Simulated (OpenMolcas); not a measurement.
**How basis sets differ on BF (SMILES [B]F)**

BF has 2 atoms, charge 0, and is taken as a singlet. SMILES: `[B]F`. The shape is that of a PBE0-D4/def2-TZVP optimisation.

```xyz
2

B     0.0000    0.0000   -0.0094
F     0.0000    0.0000    1.2537
```

Quantity: the vertical ionisation energy (to the doublet cation), in eV. The values are calculated.

| level | kind | program | value (eV) | CPU time (all runs) |
| --- | --- | --- | --- | --- |
| PW91/pcseg-0 | GGA | OpenMolcas | 10.98 | 4.8 s |
| PW91/pcseg-1 | GGA | OpenMolcas | 10.95 | 5.2 s |
| PW91/aug-pcseg-1 | GGA | OpenMolcas | 11.00 | 6.2 s |
| PW91/pcseg-2 | GGA | OpenMolcas | 10.94 | 7.9 s |
| PW91/aug-pcseg-2 | GGA | OpenMolcas | 10.94 | 13 s |
| PW91/pcseg-3 | GGA | OpenMolcas | 10.94 | 25 s |

The values span 10.94 to 11.00 eV. CPU times are rough (shared hosts): they show what a rung costs within a factor of a few.

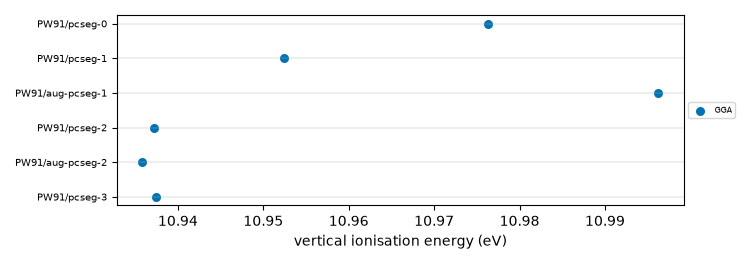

The values of the table, level by level.

Hardware for the timed runs behind this: one thread of Arm Neoverse V1. The machines were shared with other jobs.
